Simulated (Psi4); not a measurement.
**Field calculation of BPH6**

System: BPH6 (B(PH3)H3).
Method: MP2-F12/aug-cc-pVDZ, RHF, in an applied electric field (Psi4 1.11).

The geometry comes from this level: GFN2-xTB.

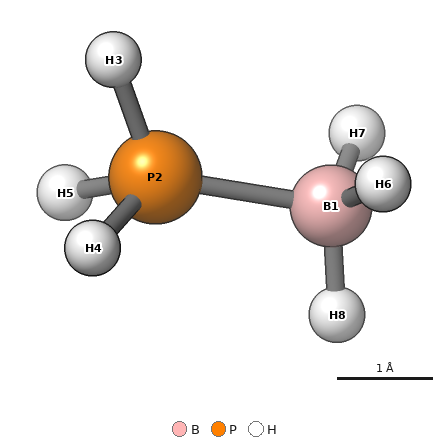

Figure 1. The structure (ball-and-stick view, seen at a tilt; atoms are numbered from 1 in the order of the input).

### The input (input.inp)
```
memory 1600 MB

molecule geom {
  0 1
  B     -0.00782347     0.01848152    -2.08769383
  P      0.00177634    -0.01135725     1.51501233
  H      1.25995600     1.85125130     2.86138550
  H      1.00907596    -2.04426793     2.82642557
  H     -2.23737904     0.12137711     2.86765939
  H      2.16641982    -0.08951633    -2.66406030
  H     -1.00057219     1.96047747    -2.64716615
  H     -1.19143453    -1.80644589    -2.67154362
  units au
  symmetry c1
  no_reorient
  no_com
}

set basis aug-cc-pVDZ
set scf_type df
set freeze_core true
set perturb_h true
set perturb_with dipole
set perturb_dipole [-0.005, 0.0, 0.0]
set orbital_optimizer_package ooo
set ints_tolerance 1e-14

energy("mp2-f12")
```

Machine: 1 thread of AMD EPYC (Zen 3), 16 GiB of memory available, shared host.

Run as:
```bash
psi4 -n 1 input.inp input.out
```

### The program's output
```
Psi4 1.11 release

   => Loading Basis Set <=

    Name: AUG-CC-PVDZ
    Role: ORBITAL
    Keyword: BASIS

         ---------------------------------------------------------
                                   SCF
                              RHF Reference
                        1 Threads,   1525 MiB Core
         ---------------------------------------------------------

  ==> Geometry <==

    Molecular point group: c1
    Full point group: C1

    Geometry (in Bohr), charge = 0, multiplicity = 1:

       Center              X                  Y                   Z               Mass
    ------------   -----------------  -----------------  -----------------  -----------------
         B           -0.007823470000     0.018481520000    -2.087693830000    11.009305360000
         P            0.001776340000    -0.011357250000     1.515012330000    30.973761998420
         H            1.259956000000     1.851251300000     2.861385500000     1.007825032230
         H            1.009075960000    -2.044267930000     2.826425570000     1.007825032230
         H           -2.237379040000     0.121377110000     2.867659390000     1.007825032230
         H            2.166419820000    -0.089516330000    -2.664060300000     1.007825032230
         H           -1.000572190000     1.960477470000    -2.647166150000     1.007825032230
         H           -1.191434530000    -1.806445890000    -2.671543620000     1.007825032230

  Running in c1 symmetry.

  Rotational constants: A =      2.02764  B =      0.33458  C =      0.33456 [cm^-1]
  Rotational constants: A =  60787.07759  B =  10030.53133  C =  10029.86070 [MHz]
  Nuclear repulsion =   59.968773374212006

  Charge       = 0
  Multiplicity = 1
  Electrons    = 26
  Nalpha       = 13
  Nbeta        = 13

  ==> Algorithm <==

  SCF Algorithm Type is DF.
  DIIS enabled.
  MOM disabled.
  Fractional occupation disabled.
  Guess Type is SAD.
  Energy threshold   = 1.00e-08
  Density threshold  = 1.00e-08
  Integral threshold = 1.00e-14

  ==> Primary Basis <==

  Basis Set: AUG-CC-PVDZ
    Blend: AUG-CC-PVDZ
    Number of shells: 50
    Number of basis functions: 104
    Number of Cartesian functions: 108
    Spherical Harmonics?: true
    Max angular momentum: 2

   => Loading Basis Set <=

    Name: (AUG-CC-PVDZ AUX)
    Role: RIFIT
    Keyword: DF_BASIS_F12

  ==> Integral Setup <==

  DFHelper Memory: AOs need 0.027 GiB; user supplied 1.118 GiB.
  SCF_SUBTYPE=INCORE selected. In-core MEM_DF algorithm will be used.
  Using in-core AOs.

  ==> MemDFJK: Density-Fitted J/K Matrices <==

    J tasked:                   Yes
    K tasked:                   Yes
    wK tasked:                   No
    Memory [MiB]:              1144
    Algorithm:                 Core
    Schwarz Cutoff:           1E-14
    Mask sparsity (%):       0.0000
    Fitting Condition:        1E-10

   => Auxiliary Basis Set <=

  Basis Set: (AUG-CC-PVDZ AUX)
    Blend: AUG-CC-PVDZ-RI
    Number of shells: 104
    Number of basis functions: 302
    Number of Cartesian functions: 346
    Spherical Harmonics?: true
    Max angular momentum: 3

  Perturbing V by -0.005000 mu(x).
  Minimum eigenvalue in the overlap matrix is 4.2806476536E-05.
  Reciprocal condition number of the overlap matrix is 4.0487946214E-06.
    Using symmetric orthogonalization.

  ==> Pre-Iterations <==

  SCF Guess: Superposition of Atomic Densities via on-the-fly atomic UHF (no occupation information).

   -------------------------
    Irrep   Nso     Nmo
   -------------------------
     A        104     104
   -------------------------
    Total     104     104
   -------------------------

  ==> Iterations <==

                           Total Energy        Delta E     RMS |[F,P]|

   @DF-RHF iter SAD:  -368.49047310251160   -3.68490e+02   0.00000e+00
   @DF-RHF iter   1:  -368.77241162850788   -3.68772e+02   3.35872e-03 ADIIS+DIIS
   @DF-RHF iter   2:  -368.87022539508246   -9.78138e-02   1.18145e-03 ADIIS+DIIS
   @DF-RHF iter   3:  -368.88279038318439   -1.25650e-02   2.80412e-04 ADIIS+DIIS
   @DF-RHF iter   4:  -368.88416308928839   -1.37271e-03   4.63640e-05 DIIS
   @DF-RHF iter   5:  -368.88420334885353   -4.02596e-05   7.66659e-06 DIIS
   @DF-RHF iter   6:  -368.88420429580054   -9.46947e-07   2.07621e-06 DIIS
   @DF-RHF iter   7:  -368.88420435460318   -5.88026e-08   4.90705e-07 DIIS
   @DF-RHF iter   8:  -368.88420435827726   -3.67407e-09   7.39600e-08 DIIS
   @DF-RHF iter   9:  -368.88420435837560   -9.83391e-11   2.27794e-08 DIIS
   @DF-RHF iter  10:  -368.88420435838032   -4.71800e-12   8.20660e-09 Converged
  Energy and wave function converged.

  ==> Post-Iterations <==

    Orbital Energies [Eh]
    ---------------------

    Doubly Occupied:

       1A    -80.022091     2A     -7.552659     3A     -7.530993
       4A     -5.444887     5A     -5.444810     6A     -5.443630
       7A     -0.932250     8A     -0.702837     9A     -0.583794
      10A     -0.581015    11A     -0.448619    12A     -0.439493
      13A     -0.436815

    Virtual:

      14A      0.011968    15A      0.036590    16A      0.054168
      17A      0.061953    18A      0.072109    19A      0.082725
      20A      0.086836    21A      0.106182    22A      0.119272
      23A      0.123018    24A      0.128732    25A      0.141059
      26A      0.156853    27A      0.172315    28A      0.181234
      29A      0.184115    30A      0.222341    31A      0.232154
      32A      0.271624    33A      0.289043    34A      0.293124
      35A      0.306973    36A      0.344950    37A      0.367043
      38A      0.377385    39A      0.380993    40A      0.385695
      41A      0.430643    42A      0.437844    43A      0.454235
      44A      0.456706    45A      0.461110    46A      0.486600
      47A      0.487710    48A      0.516667    49A      0.531119
      50A      0.532527    51A      0.543649    52A      0.561075
      53A      0.562727    54A      0.611716    55A      0.634807
      56A      0.637503    57A      0.639428    58A      0.673547
      59A      0.674036    60A      0.698590    61A      0.716028
      62A      0.719114    63A      0.868308    64A      0.922528
      65A      0.927149    66A      0.927921    67A      0.950977
      68A      0.952173    69A      0.983861    70A      0.984139
      71A      1.030159    72A      1.055305    73A      1.056357
      74A      1.075507    75A      1.189525    76A      1.191177
      77A      1.221265    78A      1.290679    79A      1.290707
      80A      1.387712    81A      1.388224    82A      1.400943
      83A      1.597488    84A      1.623208    85A      1.732167
      86A      1.797145    87A      1.799111    88A      1.842463
      89A      1.845481    90A      1.877588    91A      2.008283
      92A      2.011943    93A      2.160734    94A      2.193929
      95A      2.195246    96A      2.209518    97A      2.346119
      98A      2.377859    99A      2.380013   100A      2.564632
     101A      2.565423   102A      2.697591   103A      2.700220
     104A      2.735951

    Final Occupation by Irrep:
              A
    DOCC [    13 ]
    NA   [    13 ]
    NB   [    13 ]

  @DF-RHF Final Energy:  -368.88420435838219

   => Energetics <=

    Nuclear Repulsion Energy =             59.9687733742120059
    One-Electron Energy =                -626.5781685248791746
    Two-Electron Energy =                 197.7251907922849341
    Total Energy =                       -368.8842043583822488

Computation Completed

Properties will be evaluated at   0.000000,   0.000000,   0.000000 [a0]

Properties computed using the SCF density matrix

 Multipole Moments:

 ------------------------------------------------------------------------------------
     Multipole            Electronic (a.u.)      Nuclear  (a.u.)        Total (a.u.)
 ------------------------------------------------------------------------------------

 L = 1.  Multiply by 2.5417464519 to convert [e a0] to [Debye]
 Dipole X            :          0.2087777           -0.0064062            0.2023714
 Dipole Y            :          0.0716236           -0.0850754           -0.0134518
 Dipole Z            :        -11.1852715           12.8594162            1.6741447
 Magnitude           :                                                    1.6863854

 ------------------------------------------------------------------------------------

	total time  =          2 seconds =       0.03 minutes

  //>>>>>>>>>>>>>>>>>>>>>>>>>>>>>>>>>>>//
  //               DFMP2               //
  //<<<<<<<<<<<<<<<<<<<<<<<<<<<<<<<<<<<//

   => Loading Basis Set <=

    Name: (AUG-CC-PVDZ AUX)
    Role: RIFIT
    Keyword: DF_BASIS_F12

	 --------------------------------------------------------
	                          DF-MP2
	      2nd-Order Density-Fitted Moller-Plesset Theory
	              RMP2 Wavefunction,   1 Threads

	 --------------------------------------------------------

   => Auxiliary Basis Set <=

  Basis Set: (AUG-CC-PVDZ AUX)
    Blend: AUG-CC-PVDZ-RI
    Number of shells: 104
    Number of basis functions: 302
    Number of Cartesian functions: 346
    Spherical Harmonics?: true
    Max angular momentum: 3

	 --------------------------------------------------------
	                 NBF =   104, NAUX =   302
	 --------------------------------------------------------
	   CLASS    FOCC     OCC    AOCC    AVIR     VIR    FVIR
	   PAIRS       6      13       7      91      91       0
	 --------------------------------------------------------

	-----------------------------------------------------------
	 ==================> DF-MP2 Energies <====================
	-----------------------------------------------------------
	 Reference Energy          =    -368.8842043583821919 [Eh]
	 Singles Energy            =      -0.0000000000000000 [Eh]
	 Same-Spin Energy          =      -0.0456458658833178 [Eh]
	 Opposite-Spin Energy      =      -0.2129705310815702 [Eh]
	 Correlation Energy        =      -0.2586163969648880 [Eh]
	 Total Energy              =    -369.1428207553470884 [Eh]
	-----------------------------------------------------------
	 ================> DF-SCS-MP2 Energies <==================
	-----------------------------------------------------------
	 SCS Same-Spin Scale       =       0.3333333333333333 [-]
	 SCS Opposite-Spin Scale   =       1.2000000000000000 [-]
	 SCS Same-Spin Energy      =      -0.0152152886277726 [Eh]
	 SCS Opposite-Spin Energy  =      -0.2555646372978843 [Eh]
	 SCS Correlation Energy    =      -0.2707799259256569 [Eh]
	 SCS Total Energy          =    -369.1549842843078295 [Eh]
	-----------------------------------------------------------

	total time  =          0 seconds =       0.00 minutes

  //>>>>>>>>>>>>>>>>>>>>>>>>>>>>>>>>>>>//
  //              MP2-F12              //
  //<<<<<<<<<<<<<<<<<<<<<<<<<<<<<<<<<<<//

 -----------------------------------------------------------
                      DF-MP2-F12/3C(FIX)
             Density-Fitted Explicitly Correlated
               2nd Order Moeller-Plesset Theory
                RMP2 Wavefunction,  1 Threads

 -----------------------------------------------------------

 Using DF INCORE algorithm

 ===> Forming the OBS and CABS <===

  Orbital Basis Set (OBS)
  Basis Set: AUG-CC-PVDZ
    Blend: AUG-CC-PVDZ
    Number of shells: 50
    Number of basis functions: 104
    Number of Cartesian functions: 108
    Spherical Harmonics?: true
    Max angular momentum: 2

  Complementary Auxiliary Basis Set (CABS)
    Orthogonalizing basis for space RIBS.
    0 linear dependencies will be 'removed'.
    Projecting out 'ALL' from 'RIBS' to obtain space 'CABS'
    0 linear dependencies will be 'removed'.
        Orbital space before projecting out:    (n = 1): 375
        Orbital space after projecting out:     (n = 1): 271

  Basis Set: CABS
    Blend: AUG-CC-PVDZ + AUG-CC-PVDZ-OPTRI
    Number of shells: 133
    Number of basis functions: 375
    Number of Cartesian functions: 429
    Spherical Harmonics?: true
    Max angular momentum: 4

  Auxiliary Basis Set
  Basis Set: (AUG-CC-PVDZ AUX)
    Blend: AUG-CC-PVDZ-RI
    Number of shells: 104
    Number of basis functions: 302
    Number of Cartesian functions: 346
    Spherical Harmonics?: true
    Max angular momentum: 3

  Frozen Core Orbitals:   6

  ----------------------------------------
      NOCC   NOBS   NCABS    NRI   NAUX
  ----------------------------------------
        13    104     271    375    302
  ----------------------------------------

 ===> Forming the Integrals <===
 No screening will be used to compute integrals
   Fock Matrix
   One-Electron Integrals
     Forming J
     Forming K

 ===> Forming the F12 Intermediate Tensors <===
   [J_AB]^(-1)
   V Intermediate
   X Intermediate
   C Intermediate
   B Intermediate

 ===> Computing F12/3C(FIX) Energy Correction <===

  i   j  |     E_F12(Singlet)     E_F12(Triplet)            E_F12
 ----------------------------------------------------------------------
  7   7  |    -0.002280221425     0.000000000000      -0.002280221425
  7   8  |    -0.002061501771    -0.000225960046      -0.002287461817
  7   9  |    -0.004719442780    -0.000651378268      -0.005370821048
  7  10  |    -0.004682296896    -0.000653360550      -0.005335657446
  7  11  |    -0.003351783956    -0.000543668868      -0.003895452825
  7  12  |    -0.000684503947    -0.000235685852      -0.000920189799
  7  13  |    -0.000707543904    -0.000240130787      -0.000947674691
  8   8  |    -0.001873478779     0.000000000000      -0.001873478779
  8   9  |    -0.001237641057    -0.000346250574      -0.001583891631
  8  10  |    -0.001226592411    -0.000348864443      -0.001575456854
  8  11  |    -0.003968896493    -0.000603869886      -0.004572766378
  8  12  |    -0.003736729418    -0.000619617504      -0.004356346922
  8  13  |    -0.003719493242    -0.000628183754      -0.004347676996
  9   9  |    -0.003777063029     0.000000000000      -0.003777063029
  9  10  |    -0.002769780666    -0.000984961019      -0.003754741685
  9  11  |    -0.001341631559    -0.000715360631      -0.002056992190
  9  12  |    -0.000338912588    -0.000186413609      -0.000525326197
  9  13  |    -0.000884856380    -0.000109064409      -0.000993920789
 10  10  |    -0.003805372060     0.000000000000      -0.003805372060
 10  11  |    -0.001437465993    -0.000740380772      -0.002177846764
 10  12  |    -0.000902326592    -0.000089624478      -0.000991951070
 10  13  |    -0.000301239521    -0.000185177920      -0.000486417441
 11  11  |    -0.003522254655     0.000000000000      -0.003522254655
 11  12  |    -0.002382750397    -0.000954767806      -0.003337518203
 11  13  |    -0.001941711415    -0.000964320997      -0.002906032412
 12  12  |    -0.003422017657     0.000000000000      -0.003422017657
 12  13  |    -0.002188368841    -0.001001888998      -0.003190257840
 13  13  |    -0.003752447744     0.000000000000      -0.003752447744

 ===> DF-MP2-F12/3C(FIX) Energies <===

     RHF Reference Energy:              -368.884204358382
     CABS Singles Correction:            -0.021381519834
     CABS-corrected Reference Energy:   -368.905585878216
     MP2 Correlation Energy:             -0.258616396965
     F12/3C(FIX) Correction Energy:      -0.078047256346
     MP2-F12/3C(FIX) Correlation Energy: -0.336663653311
  Total DF-MP2-F12/3C(FIX) Energy:      -369.242249531527

	total time  =         27 seconds =       0.45 minutes

    Psi4 run time: 0:00:28.95
```

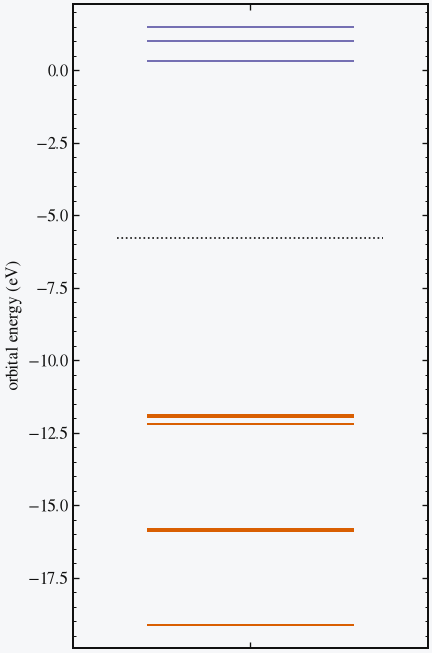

Figure 2. Orbital energies near the frontier (SCF reference); the dotted line parts filled from empty levels, and levels within 0.02 eV of each other stand side by side. Highest filled −11.89 eV, lowest empty 0.33 eV, 12.22 eV apart.

### Key numbers

- outcome: converged
- total energy: −369.242250 hartree
- SCF energy: −368.884204 hartree
- MP2 energy: −369.142821 hartree
- correlation energy: −0.336664 hartree
- basis functions: 104
- HOMO of the SCF reference: −11.89 eV
- LUMO of the SCF reference: 0.33 eV
- wall time: 31 s
- peak memory: 1.7 GiB

### Remarks

Settings chosen away from the usual ones: orbital_optimizer_package set to ooo; ints_tolerance set to 1e-14.
